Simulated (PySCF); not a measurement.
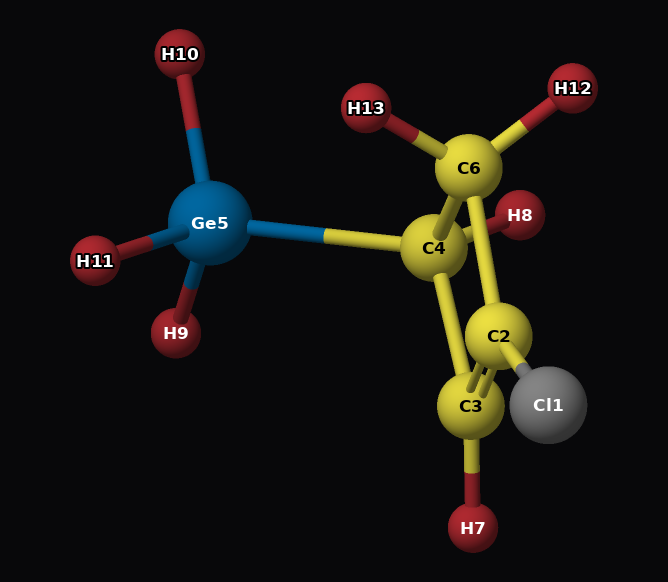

The computed structure is the end point of a GFN2-xTB optimisation. No frequency run is at hand to confirm it as a minimum. Electric field gradients from the ground-state density, B3LYP/pcJ-1 (pcSseg-1 on Ge) (PySCF 2.14.0), non-relativistic apart from any core potentials.

Give the largest field-gradient component, the quadrupole coupling constant and the asymmetry for 35Cl at Cl1 (Q = −81.7 mb), 73Ge at Ge5 (Q = −196 mb), 2H at H7 (Q = 2.86 mb), 2H at H8 (Q = 2.86 mb), 2H at H9 (Q = 2.86 mb), 2H at H10 (Q = 2.86 mb).

| atom | V_zz (a.u.) | e²qQ/h (MHz) | η |
| --- | --- | --- | --- |
| Cl1 | 3.687 | −70.8 | 0.11 |
| Ge5 | 0.302 | −13.91 | 0.17 |
| H7 | 0.332 | 0.223 | 0.05 |
| H8 | 0.298 | 0.200 | 0.01 |
| H9 | 0.163 | 0.110 | 0.01 |
| H10 | 0.162 | 0.109 | 0.01 |

The geometry is semi-empirical. Around Ge such bond lengths and angles can be off by a tenth of an ångström or more and by several degrees, and values that hang on the shape move with them.

Time and hardware: the PySCF run behind this (13 atoms in its input) took 1.8 min of wall time on one thread of Intel Xeon at 2.5 GHz, with a peak memory of 1 GiB. The host was shared with other jobs.
